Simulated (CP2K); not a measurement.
# C2H5OSi (SMILES C=C[SiH]O): AM1

What is the vertical electron affinity of C2H5OSi at AM1? 

The results are computed with CP2K 2026.2.

**1. Starting point**

C2H5OSi: 9 atoms, total charge 0, spin state doublet. SMILES: `C=C[SiH]O`. The coordinates come from a GFN2-xTB relaxation.

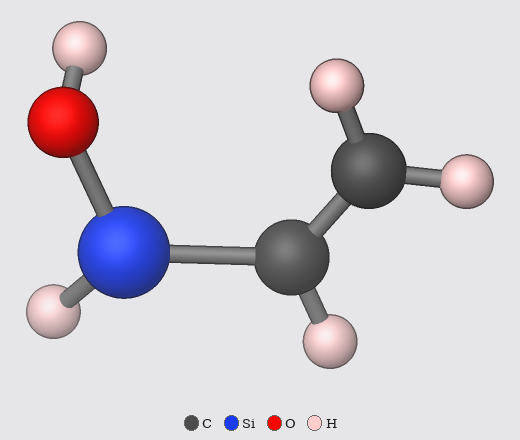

Viewed from a chosen angle; carbon dark grey, silicon blue, oxygen red, hydrogen pink.

**2. Energy and gradient at AM1**

job.inp reads:

```
&FORCE_EVAL
 METHOD QUICKSTEP
 &DFT
  MULTIPLICITY 2
  LSD T
  &QS
   METHOD AM1
   EPS_DEFAULT 1.0E-10
   &SE
    &COULOMB
     CUTOFF [angstrom] 50
     RC_RANGE [angstrom] 0
    &END COULOMB
    &EXCHANGE
     CUTOFF [angstrom] 50
     RC_RANGE [angstrom] 0
    &END EXCHANGE
   &END SE
  &END QS
  &POISSON
   PERIODIC NONE
   POISSON_SOLVER ANALYTIC
  &END POISSON
  &SCF
   SCF_GUESS ATOMIC
   EPS_SCF 1.0E-06
   MAX_SCF 40
   &OT
    MINIMIZER DIIS
    PRECONDITIONER FULL_SINGLE_INVERSE
   &END OT
   &OUTER_SCF
    EPS_SCF 1.0E-06
    MAX_SCF 8
   &END OUTER_SCF
  &END SCF
  &PRINT
   &MOMENTS
    PERIODIC F
    REFERENCE COM
    MAX_MOMENT 1
   &END MOMENTS
   &MO_CUBES
    NLUMO 5
    NHOMO -1
    WRITE_CUBE F
   &END MO_CUBES
   &HIRSHFELD OFF
   &END HIRSHFELD
  &END PRINT
 &END DFT
 &SUBSYS
  &CELL
   ABC 10.6 12.5 11.6
   PERIODIC NONE
  &END CELL
  &COORD
   SCALED T
   C    0.51768113   0.62605720   0.42015000
   C    0.56602358   0.52701240   0.42318190
   Si   0.56050283   0.43568520   0.54776293
   O    0.46640000   0.46762200   0.65306379
   H    0.52955000   0.67818280   0.34693621
   H    0.46359057   0.65814680   0.49082155
   H    0.62112925   0.50067480   0.34985517
   H    0.55365000   0.32181720   0.52307586
   H    0.37887075   0.48289160   0.64128103
  &END COORD
 &END SUBSYS
 &PRINT
  &FORCES ON
  &END FORCES
 &END PRINT
&END FORCE_EVAL
&GLOBAL
 PROJECT job
 RUN_TYPE ENERGY_FORCE
 PRINT_LEVEL MEDIUM
&END GLOBAL
```

The run is started by

```
$ OMP_NUM_THREADS=1 cp2k.psmp -i job.inp -o job.out
```

Standard output:

```text
CP2K| version string:                                       CP2K version 2026.2
[...]
 GLOBAL| Method name                                                        CP2K
[...]
 GLOBAL| Run type                                                   ENERGY_FORCE
[...]
                             - Atoms:                                          9
[...]
                             - Spherical basis functions:                     21
[...]
 Number of electrons:                                                         12
[...]
     1 OT DIIS     0.80E-01    0.0     0.18118983       -21.7909091479 -2.18E+01
[...]
    31 OT DIIS     0.80E-01    0.0     0.00000086       -26.7772300953 -7.68E-11
  *** SCF run converged in    31 steps ***
  Core-core repulsion energy [eV]:                           1275.02982498432948
  Core Hamiltonian energy [eV]:                             -1168.08024668249891
  Two-electron integral energy [eV]:                        -1671.19013007880562
  Electronic energy [eV]:                                   -2003.67531172190161
  Total energy [eV]:                                         -728.64548673757201
  Atomic reference energy [eV]:                               727.11570663891348
  Heat of formation [kcal/mol]:                               -35.27756993243972
[...]
 SE_DIPOLE| Moment [Debye]          0.73056361      -0.49601516       1.13343873
 SE_DIPOLE| Derivative [a.u.]       0.00000000       0.00000000       0.00000000
 *** WARNING in qs_scf_post_se.F:140 :: Printing of MO cube files not ***
 *** implemented for Semi-Empirical method.                           ***
 ENERGY| Total FORCE_EVAL ( QS ) energy [hartree]            -26.777230095321176
 FORCES| Atomic forces [hartree/bohr]
 FORCES|   Atom     x               y               z               |f|
 FORCES|      1  6.45478128E-03 -2.27237306E-02  4.08172215E-03   2.39727468E-02
 FORCES|      2 -4.42069557E-03 -1.05569734E-02  2.89307216E-02   3.11123591E-02
 FORCES|      3  5.18570030E-02 -2.22666526E-03 -8.82216338E-02   1.02358016E-01
 FORCES|      4 -6.12338099E-02  2.39481676E-02  6.98965746E-02   9.59615826E-02
 FORCES|      5  1.24785898E-03  1.01485464E-02 -1.14778733E-02   1.53717832E-02
 FORCES|      6 -8.38350183E-03  7.07730888E-03  1.13733870E-02   1.58027002E-02
 FORCES|      7  6.23621884E-03 -6.43269161E-03 -1.06385436E-02   1.39085785E-02
 FORCES|      8  2.63307317E-03  7.37235749E-04 -3.92838788E-03   4.78631614E-03
 FORCES|      9  5.60907203E-03  2.88022155E-05 -1.59667857E-05   5.60916870E-03
 FORCES| Sum     3.27862737E-16 -1.52655666E-16 -2.77555756E-16
 FORCES| Total atomic force                                       4.55889158E-16
[...]
```

Wall time 1.6 s (1 thread of Arm Neoverse V1, shared host).

**3. The singlet anion at the same level**

calc.inp reads:

```
&GLOBAL
   PROJECT calc
   RUN_TYPE ENERGY_FORCE
   PRINT_LEVEL MEDIUM
&END GLOBAL

&FORCE_EVAL
   METHOD Quickstep
   &DFT
      CHARGE -1
      &QS
         METHOD AM1
         EPS_DEFAULT 1.0E-10
         &SE
            &COULOMB
               CUTOFF [angstrom] 50
               RC_RANGE [angstrom] 0
            &END COULOMB
            &EXCHANGE
               CUTOFF [angstrom] 50
               RC_RANGE [angstrom] 0
            &END EXCHANGE
         &END SE
      &END QS
      &POISSON
         PERIODIC NONE
         POISSON_SOLVER ANALYTIC
      &END POISSON
      &SCF
         SCF_GUESS ATOMIC
         EPS_SCF 1.0E-06
         MAX_SCF 100
         ADDED_MOS 2
         &DIAGONALIZATION
            ALGORITHM STANDARD
         &END DIAGONALIZATION
         &MIXING
            METHOD DIRECT_P_MIXING
            ALPHA 0.4
         &END MIXING
      &END SCF
      &PRINT
         &MOMENTS
            PERIODIC F
            REFERENCE COM
            MAX_MOMENT 1
         &END MOMENTS
         &MO ON
            ENERGIES T
            OCCUPATION_NUMBERS T
            NDIGITS 6
            &EACH
               QS_SCF 0
            &END EACH
            ADD_LAST NUMERIC
         &END MO
         &HIRSHFELD OFF
         &END HIRSHFELD
      &END PRINT
   &END DFT
   &SUBSYS
      &CELL
         ABC 10.6 12.5 11.6
         PERIODIC NONE
      &END CELL
      &COORD
         SCALED T
         C    0.51768113   0.62605720   0.42015000
         C    0.56602358   0.52701240   0.42318190
         Si   0.56050283   0.43568520   0.54776293
         O    0.46640000   0.46762200   0.65306379
         H    0.52955000   0.67818280   0.34693621
         H    0.46359057   0.65814680   0.49082155
         H    0.62112925   0.50067480   0.34985517
         H    0.55365000   0.32181720   0.52307586
         H    0.37887075   0.48289160   0.64128103
      &END COORD
   &END SUBSYS
   &PRINT
      &FORCES ON
      &END FORCES
   &END PRINT
&END FORCE_EVAL
```

The run is started by

```
$ OMP_NUM_THREADS=1 cp2k.psmp calc.inp > calc.out
```

Standard output:

```text
CP2K| version string:                                       CP2K version 2026.2
[...]
 GLOBAL| Method name                                                        CP2K
[...]
 GLOBAL| Run type                                                   ENERGY_FORCE
[...]
                             - Atoms:                                          9
[...]
                             - Spherical basis functions:                     21
[...]
 Number of electrons:                                                         24
[...]
     1 P_Mix/Diag. 0.40E+00    0.0     0.80782776       -21.1777838864 -2.12E+01
[...]
    19 DIIS/Diag.  0.15E-06    0.0     0.00000065       -26.8097293511 -3.02E-12
  *** SCF run converged in    19 steps ***
  Core-core repulsion energy [eV]:                           1275.02982498432948
  Core Hamiltonian energy [eV]:                             -1189.85039429251310
  Two-electron integral energy [eV]:                        -1629.41853430995161
  Electronic energy [eV]:                                   -2004.55966144748891
  Total energy [eV]:                                         -729.52983646315931
  Atomic reference energy [eV]:                               727.11570663891348
  Heat of formation [kcal/mol]:                               -55.67116069525247
[...]
 SE_DIPOLE| Moment [Debye]          2.09488854      -1.45316738       1.95144013
 SE_DIPOLE| Derivative [a.u.]       0.00000000       0.00000000       0.00000000
 ENERGY| Total FORCE_EVAL ( QS ) energy [hartree]            -26.809729351100213
 FORCES| Atomic forces [hartree/bohr]
 FORCES|   Atom     x               y               z               |f|
 FORCES|      1  6.90711277E-03 -2.12289241E-02  1.94006157E-03   2.24084641E-02
 FORCES|      2 -3.98961886E-03 -6.00421300E-03  2.70123256E-02   2.79577067E-02
 FORCES|      3  5.63675664E-02 -5.43923892E-03 -1.02357214E-01   1.16978148E-01
 FORCES|      4 -6.81768643E-02  3.45795991E-02  1.05198199E-01   1.30040357E-01
 FORCES|      5  7.41019347E-04  9.79487887E-03 -1.02452630E-02   1.41934554E-02
 FORCES|      6 -7.09276789E-03  5.77757135E-03  9.39639516E-03   1.31141118E-02
 FORCES|      7  6.01983814E-03 -5.93815684E-03 -1.11265606E-02   1.39749959E-02
 FORCES|      8  1.85559169E-03 -5.53956605E-03 -6.26996271E-03   8.56985676E-03
 FORCES|      9  7.36812269E-03 -6.00195045E-03 -1.35479808E-02   1.65487288E-02
 FORCES| Sum     3.12250226E-17  2.08166817E-16 -2.77555756E-16
 FORCES| Total atomic force                                       3.48346987E-16
[...]
```

Run time: 0.3 s. Hardware: 1 thread of Arm Neoverse V1, shared host.

**4. Summary of results**

At AM1:

| quantity | value |
| --- | --- |
| doublet C2H5OSi: total energy | -26.77723 Eh |
| doublet C2H5OSi: dipole moment | 1.44 D |
| doublet C2H5OSi: heat of formation at this unrelaxed shape | -35.3 kcal/mol |
| doublet C2H5OSi: largest force on an atom | 5.263 eV/Å |
| singlet anion: total energy | -26.80973 Eh |
| singlet anion: HOMO energy | -1.29 eV |
| singlet anion: LUMO energy | 6.27 eV |
| singlet anion: HOMO–LUMO gap | 7.56 eV |
| singlet anion: heat of formation at this unrelaxed shape | -55.7 kcal/mol |
| singlet anion: largest force on an atom | 6.687 eV/Å |
| vertical electron affinity (to the singlet anion) | 0.884 eV |

In words: At fixed nuclei the extra electron is bound by 0.88 eV (20.4 kcal/mol). The largest force (doublet C2H5OSi) is 5.26 eV/Å: the shape isn't a stationary point for this species at this level. A minimal valence basis can't be trusted even for the sign of an electron affinity.
